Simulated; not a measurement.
# GeSe: crystal structure

GeSe (space group P6₃/mmc, No. 194), with a = 3.833 Å and c = 6.893 Å. The picture shows the structure after relaxing cell and atoms with PBEsol.

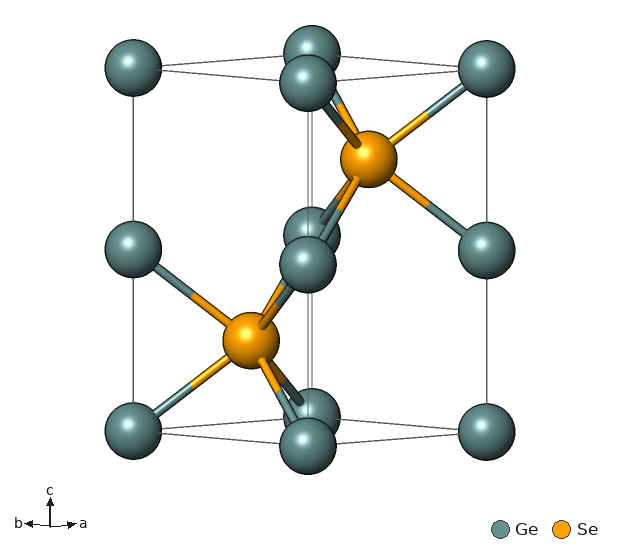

The frame is the conventional cell.

Around each Ge lie six Se, at the corners of an octahedron, 2.80 Å away. Each Se has six Ge neighbours, 2.80 Å away, at the corners of a trigonal prism. Taken together, the bonds run through the whole crystal in three dimensions.

The conventional cell holds 2 formula units in 87.7 Å³, which makes a density of 5.74 g/cm³. The structure was constructed for the calculation and doesn't come from an experiment.

The run (cell relaxation, PBEsol, GeSe, 4 atoms, k-mesh 12×12×8, cutoff 420 eV) took 16 s on 4 threads of Arm Neoverse V1, shared host.
